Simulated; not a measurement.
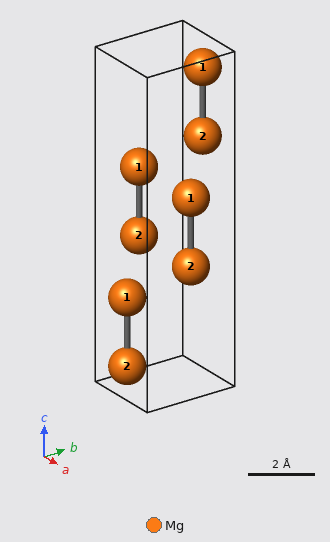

The structure as given in the input (ball-and-stick view of the cell 3 times as large as that of the calculation, set on its symmetry axes, seen slightly off an axis; atoms are numbered from 1 in the order of the input). An atom can appear more than once, as a periodic image. Near neighbours in the periodic cell (some may lie outside the picture): Mg has 1 Mg at 2.17 Å.

## Single-point calculation, with input and output: Mg

Mg (R-3m, 2 atoms in the cell), set up with DFT, PBEsol, all-electron LAPW, Ueff = 4 eV on Mg f.

The structure was built on a prototype by a generator; it need not be a known phase.

**The input**
```yaml
crystal:
  lattice:
    - [0.0, 3.0606187252, 3.0606187252]
    - [3.0606187252, 0.0, 3.0606187252]
    - [3.0606187252, 3.0606187252, 0.0]
  atoms:
    - { symbol: Mg, position: [-0.1925, -0.1025, -0.1025] }
    - { symbol: Mg, position: [0.1925, 0.1025, 0.1025] }
kpoints:
  mp_grid: { grid: [9, 9, 9] }
scf:
  occupations: { method: fermi_dirac, width: 0.05 }
  max_iter: 80
hamiltonian:
  xc: pbesol
  pseudopotentials: { kind: all_electron, lapw: { basis_error: 0.001 } }
  hubbard: { sites: [{ species: Mg, l: f, u_eff: 4.0 }] }
output:
  forces: true
  stress: true
  eigenvalues: true
  populations: true
```

Hardware: 1 thread of Intel Xeon (Sapphire Rapids), 192 GiB of memory available, shared host.

Launched with:
```bash
dft run input.yaml --threads 1 --pin off --max-ram 2048MiB --backend cpu --events-out ev --progress --plain --runs-dir out
```

**Log**
```
Error: invalid value for `hamiltonian.pseudopotentials.projection_atoms`: `1s2 2s2 2p6 3s2 4f0` of Mg: PBE doesn't bind the shell 4f of the free atom, whose level lies at +1.07 eV. Type another configuration
```

**What the run reported**

| quantity | value |
| --- | --- |
| outcome | refused by the program |
| space group (tolerance 0.01 Å) | R-3m (166) |

**What went wrong**

The input was spoiled on purpose: a U on a shell that isn't there (`hamiltonian.hubbard`). The program refused the input: “invalid value for `hamiltonian.pseudopotentials.projection_atoms`: `1s2 2s2 2p6 3s2 4f0` of Mg: PBE doesn't bind the shell 4f of the free atom, whose level lies at +1.07 eV. Type another configuration”

Timing: the run behind this (2 atoms in its input) lasted 0.1 s of wall time on one thread of Intel Xeon Platinum 8488C (Sapphire Rapids). The machine was shared, so the time is rough. The program was a development build.
